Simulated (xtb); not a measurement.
Run report: Ge2H6O, geometry relaxation (part 1 of 4)

The run: geometry relaxation of Ge2H6O. Method and program: GFN2-xTB (xtb 6.7.1 later snapshot).

The geometry comes from this level: PBE0-D4/def2-TZVP.

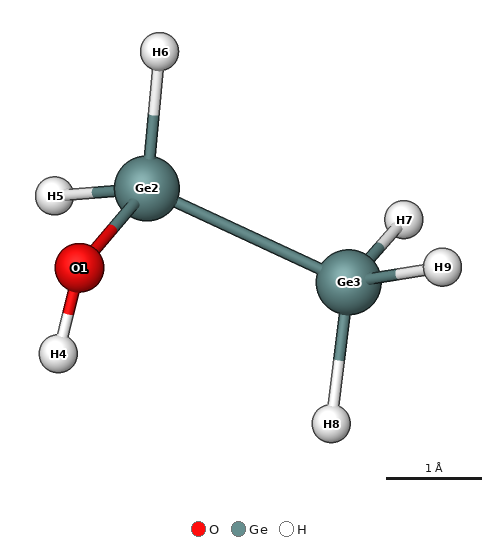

Figure 1. The input geometry (ball-and-stick view, seen at a tilt; atoms are numbered from 1 in the order of the input). Sticks mark near contacts. Bond lengths as drawn: Ge–Ge 2.43 Å, Ge–H 1.54 to 1.55 Å, Ge–O 1.79 Å and H–O 0.96 Å.

Input file (start.xyz):
```
9

O     -1.64990000     1.10200000    -0.81780000
Ge     0.05310000     1.01720000    -0.27550000
Ge     0.51680000    -1.16760000     0.68260000
H     -1.83380000     0.49990000    -1.54200000
H      0.98470000     1.30350000    -1.47480000
H      0.16260000     2.14750000     0.75760000
H      1.99900000    -1.27780000     1.07910000
H      0.20770000    -2.26330000    -0.35270000
H     -0.35180000    -1.40780000     1.92640000
```

Command:
```bash
xtb start.xyz --gfn 2 --opt vtight -u 0 --parallel 1 > out.txt
```

What the program printed:
```
* xtb version 6.7.1
   ID    Z sym.   atoms
    1    8 O      1
    2   32 Ge     2, 3
    3    1 H      4-9

           -------------------------------------------------
          |                Calculation Setup                |
           -------------------------------------------------

          program call               : xtb start.xyz --gfn 2 --opt vtight -u 0 --parallel 1
          coordinate file            : start.xyz
          omp threads                :                     1

           -------------------------------------------------
          |                 G F N 2 - x T B                 |
           -------------------------------------------------

      * Hamiltonian:
        H0-scaling (s, p, d)           1.850000    2.230000    2.230000
        zeta-weighting                 0.500000
      * Dispersion:
        s8                             2.700000
        a1                             0.520000
        a2                             5.000000
        s9                             5.000000
      * Repulsion:
        kExp                           1.500000    1.000000
        rExp                           1.000000
      * Coulomb:
        alpha                          2.000000
        third order                    shell-resolved
        anisotropic                    true
        a3                             3.000000
        a5                             4.000000
        cn-shift                       1.200000
        cn-exp                         4.000000
        max-rad                        5.000000

          ...................................................
          :                      SETUP                      :
          :.................................................:
          :  # basis functions                  30          :
          :  # atomic orbitals                  28          :
          :  # shells                           14          :
          :  # electrons                        20          :
          :  max. iterations                   250          :
          :  Hamiltonian                  GFN2-xTB          :
          :  restarted?                      false          :
          :  GBSA solvation                  false          :
          :  PC potential                    false          :
          :  electronic temp.          300.0000000     K    :
          :  accuracy                    1.0000000          :
          :  -> integral cutoff          0.2500000E+02      :
          :  -> integral neglect         0.1000000E-07      :
          :  -> SCF convergence          0.1000000E-05 Eh   :
          :  -> wf. convergence          0.1000000E-03 e    :
          :  Broyden damping             0.4000000          :
          :  net charge                          0          :
          :  unpaired electrons                  0          :
          ...................................................

 iter      E             dE          RMSdq      gap      omega  full diag
   1    -10.9645412 -0.109645E+02  0.744E+00    5.88       0.0  T
   2    -10.8928651  0.716760E-01  0.766E+00    5.87       1.0  T
   3    -11.0304664 -0.137601E+00  0.384E+00    6.04       1.0  T
   4    -11.0347979 -0.433144E-02  0.179E+00    5.93       1.0  T
   5    -11.0391223 -0.432444E-02  0.590E-01    5.97       1.0  T
   6    -11.0396073 -0.484945E-03  0.164E-01    5.95       1.0  T
   7    -11.0396201 -0.127983E-04  0.432E-02    5.94       1.0  T
   8    -11.0396210 -0.962185E-06  0.171E-02    5.94       1.9  T
   9    -11.0396212 -0.201046E-06  0.445E-03    5.94       7.5  T
  10    -11.0396212 -0.131822E-07  0.106E-03    5.94      31.5  T
  11    -11.0396212 -0.553809E-09  0.387E-04    5.94      86.1  T
  12    -11.0396212 -0.195678E-09  0.482E-05    5.94     691.5  T

   *** convergence criteria satisfied after 12 iterations ***

         #    Occupation            Energy/Eh            Energy/eV
      -------------------------------------------------------------
         1        2.0000           -0.6824406             -18.5702
       ...           ...                  ...                  ...
         4        2.0000           -0.5452807             -14.8378
         5        2.0000           -0.4750213             -12.9260
         6        2.0000           -0.4703755             -12.7996
         7        2.0000           -0.4486553             -12.2085
         8        2.0000           -0.4466427             -12.1538
         9        2.0000           -0.4347033             -11.8289
        10        2.0000           -0.3950133             -10.7489 (HOMO)
        11                         -0.1766216              -4.8061 (LUMO)
        12                         -0.1651978              -4.4953
        13                         -0.1380179              -3.7557
        14                         -0.1038448              -2.8258
        15                         -0.0838388              -2.2814
       ...                                ...                  ...
        28                          1.4013720              38.1333
      -------------------------------------------------------------
                  HL-Gap            0.2183918 Eh            5.9427 eV
             Fermi-level           -0.2858174 Eh           -7.7775 eV

 SCC (total)                   0 d,  0 h,  0 min,  0.003 sec
 SCC setup                      ...        0 min,  0.000 sec (  1.665%)
 Dispersion                     ...        0 min,  0.000 sec (  0.779%)
 classical contributions        ...        0 min,  0.000 sec (  0.162%)
 integral evaluation            ...        0 min,  0.000 sec ( 14.450%)
 iterations                     ...        0 min,  0.002 sec ( 57.670%)
 molecular gradient             ...        0 min,  0.001 sec ( 23.263%)
 printout                       ...        0 min,  0.000 sec (  1.712%)

         :::::::::::::::::::::::::::::::::::::::::::::::::::::
         ::                     SUMMARY                     ::
         :::::::::::::::::::::::::::::::::::::::::::::::::::::
         :: total energy             -10.994605982364 Eh    ::
         :: gradient norm              0.025961434104 Eh/a0 ::
         :: HOMO-LUMO gap              5.942742090328 eV    ::
         ::.................................................::
         :: SCC energy               -11.039616150300 Eh    ::
         :: -> isotropic ES            0.018017166649 Eh    ::
         :: -> anisotropic ES          0.000775795705 Eh    ::
         :: -> anisotropic XC          0.002056816987 Eh    ::
         :: -> dispersion             -0.004470826201 Eh    ::
         :: repulsion energy           0.045010167936 Eh    ::
         :: add. restraining           0.000000000000 Eh    ::
         :: total charge              -0.000000000000 e     ::
         :::::::::::::::::::::::::::::::::::::::::::::::::::::

      -----------------------------------------------------------
     |                   =====================                   |
     |                        A N C O P T                        |
     |                   =====================                   |
     |               Approximate Normal Coordinate               |
     |                Rational Function Optimizer                |
      -----------------------------------------------------------

          ...................................................
          :                      SETUP                      :
          :.................................................:
          :   optimization level         verytight          :
          :   max. optcycles                   200          :
          :   ANC micro-cycles                  20          :
          :   degrees of freedom                21          :
          :.................................................:
          :   RF solver                   davidson          :
          :   write xtbopt.log                true          :
          :   linear?                        false          :
          :   energy convergence         0.1000000E-06 Eh   :
          :   grad. convergence          0.2000000E-03 Eh/α :
          :   maximum RF displ.          1.0000000          :
          :   Hlow (freq-cutoff)         0.1000000E-01      :
          :   Hmax (freq-cutoff)         5.0000000          :
          :   S6 in model hess.         20.0000000          :
          ...................................................

generating ANC from exact Hessian ...
Using Lindh-Hessian (1995)
 Shifting diagonal of input Hessian by    1.0119538140963332E-002
 Lowest  eigenvalues of input Hessian
    0.010000    0.000000    0.000000    0.000000    0.000000    0.000000
    0.000000    0.010759    0.010793    0.011802    0.012020    0.014143
    0.019486    0.021524    0.021655    0.022395    0.026467    0.029945
 Highest eigenvalues
    0.308513    0.427918    0.432702    0.446085    0.845224    1.338537

........................................................................
.............................. CYCLE    1 ..............................
........................................................................

 iter      E             dE          RMSdq      gap      omega  full diag
   1    -11.0396212 -0.110396E+02  0.290E-05    5.94       0.0  T
   2    -11.0396212  0.744294E-12  0.188E-05    5.94    1771.6  T
   3    -11.0396212 -0.932587E-12  0.205E-05    5.94    1625.9  T
     SCC iter.                  ...        0 min,  0.001 sec
     gradient                   ...        0 min,  0.001 sec
 * total energy  :   -10.9946060 Eh     change       -0.6794565E-11 Eh
   gradient norm :     0.0259615 Eh/α   predicted     0.0000000E+00 (-100.00%)
   displ. norm   :     0.4383672 α      lambda       -0.9015559E-02
   maximum displ.:     0.3048222 α      in ANC's #6, #13, #7, ...

........................................................................
.............................. CYCLE    2 ..............................
........................................................................

 iter      E             dE          RMSdq      gap      omega  full diag
   1    -11.0469316 -0.110469E+02  0.198E+00    5.98       0.0  T
   2    -11.0468633  0.683093E-04  0.118E+00    5.95       1.0  T
   3    -11.0431445  0.371880E-02  0.135E+00    5.97       1.0  T
   4    -11.0472352 -0.409074E-02  0.269E-01    5.98       1.0  T
   5    -11.0473340 -0.987594E-04  0.151E-01    5.97       1.0  T
   6    -11.0473463 -0.123175E-04  0.263E-02    5.96       1.3  T
   7    -11.0473474 -0.106718E-05  0.124E-03    5.96      27.0  T
   8    -11.0473474 -0.323945E-08  0.142E-03    5.96      23.5  T
   9    -11.0473474  0.146523E-08  0.128E-03    5.96      26.0  T
  10    -11.0473474 -0.210995E-08  0.118E-04    5.96     283.5  T
  11    -11.0473474 -0.905587E-11  0.301E-05    5.96    1105.8  T
     SCC iter.                  ...        0 min,  0.001 sec
     gradient                   ...        0 min,  0.001 sec
 * total energy  :   -10.9953794 Eh     change       -0.7734413E-03 Eh
   gradient norm :     0.0493203 Eh/α   predicted    -0.5374018E-02 ( 594.82%)
   displ. norm   :     0.1704252 α      lambda       -0.6658388E-02
   maximum displ.:     0.1192238 α      in ANC's #13, #12, #15, ...

........................................................................
.............................. CYCLE    3 ..............................
........................................................................

 iter      E             dE          RMSdq      gap      omega  full diag
   1    -11.0514294 -0.110514E+02  0.843E-01    6.05       0.0  T
   2    -11.0514926 -0.631905E-04  0.522E-01    6.08       1.0  T
   3    -11.0508810  0.611594E-03  0.477E-01    6.06       1.0  T
   4    -11.0515368 -0.655765E-03  0.162E-01    6.07       1.0  T
   5    -11.0515671 -0.303898E-04  0.837E-02    6.07       1.0  T
   6    -11.0515728 -0.562903E-05  0.186E-02    6.08       1.8  T
   7    -11.0515732 -0.450566E-06  0.236E-03    6.08      14.1  T
   8    -11.0515732 -0.761917E-08  0.590E-04    6.08      56.5  T
   9    -11.0515732 -0.292454E-09  0.323E-04    6.08     103.1  T
     SCC iter.                  ...        0 min,  0.001 sec
     gradient                   ...        0 min,  0.001 sec
 * total energy  :   -10.9983523 Eh     change       -0.2972886E-02 Eh
   gradient norm :     0.0092115 Eh/α   predicted    -0.3425891E-02 (  15.24%)
   displ. norm   :     0.1509881 α      lambda       -0.4929204E-03
   maximum displ.:     0.1293463 α      in ANC's #6, #5, #3, ...

........................................................................
.............................. CYCLE    4 ..............................
........................................................................

 iter      E             dE          RMSdq      gap      omega  full diag
   1    -11.0533267 -0.110533E+02  0.565E-01    6.09       0.0  T
   2    -11.0533291 -0.235419E-05  0.345E-01    6.09       1.0  T
   3    -11.0532765  0.525305E-04  0.147E-01    6.09       1.0  T
   4    -11.0533306 -0.540962E-04  0.301E-02    6.09       1.1  T
   5    -11.0533319 -0.123555E-05  0.690E-03    6.09       4.8  T
   6    -11.0533320 -0.100012E-06  0.280E-03    6.09      11.9  T
   7    -11.0533320 -0.557675E-08  0.135E-03    6.09      24.7  T
   8    -11.0533320 -0.233585E-08  0.294E-04    6.09     113.2  T
   9    -11.0533320 -0.112856E-09  0.854E-05    6.09     390.5  T
     SCC iter.                  ...        0 min,  0.001 sec
     gradient                   ...        0 min,  0.001 sec
 * total energy  :   -10.9986044 Eh     change       -0.2520552E-03 Eh
   gradient norm :     0.0067721 Eh/α   predicted    -0.2520815E-03 (   0.01%)
   displ. norm   :     0.0705028 α      lambda       -0.1823158E-03
   maximum displ.:     0.0361424 α      in ANC's #4, #5, #7, ...

........................................................................
.............................. CYCLE    5 ..............................
........................................................................

 iter      E             dE          RMSdq      gap      omega  full diag
   1    -11.0542445 -0.110542E+02  0.165E-01    6.10       0.0  T
   2    -11.0542366  0.785205E-05  0.108E-01    6.10       1.0  T
   3    -11.0542359  0.764306E-06  0.109E-01    6.09       1.0  T
   4    -11.0542526 -0.166723E-04  0.273E-02    6.10       1.2  T
   5    -11.0542529 -0.326605E-06  0.199E-02    6.10       1.7  T
   6    -11.0542533 -0.421241E-06  0.155E-03    6.10      21.4  T
   7    -11.0542533 -0.120087E-09  0.534E-04    6.10      62.4  T
   8    -11.0542533 -0.298117E-09  0.503E-05    6.10     662.6  T
     SCC iter.                  ...        0 min,  0.001 sec
     gradient                   ...        0 min,  0.001 sec
 * total energy  :   -10.9987226 Eh     change       -0.1182675E-03 Eh
   gradient norm :     0.0046325 Eh/α   predicted    -0.9161122E-04 ( -22.54%)
   displ. norm   :     0.0924026 α      lambda       -0.1592146E-03
   maximum displ.:     0.0604075 α      in ANC's #7, #3, #4, ...

........................................................................
.............................. CYCLE    6 ..............................
........................................................................
```

Timing: the xtb run behind this (9 atoms in its input) took 0.07 s of wall time on one thread of Arm Neoverse V2. The host was shared with other jobs, which can slow a run.
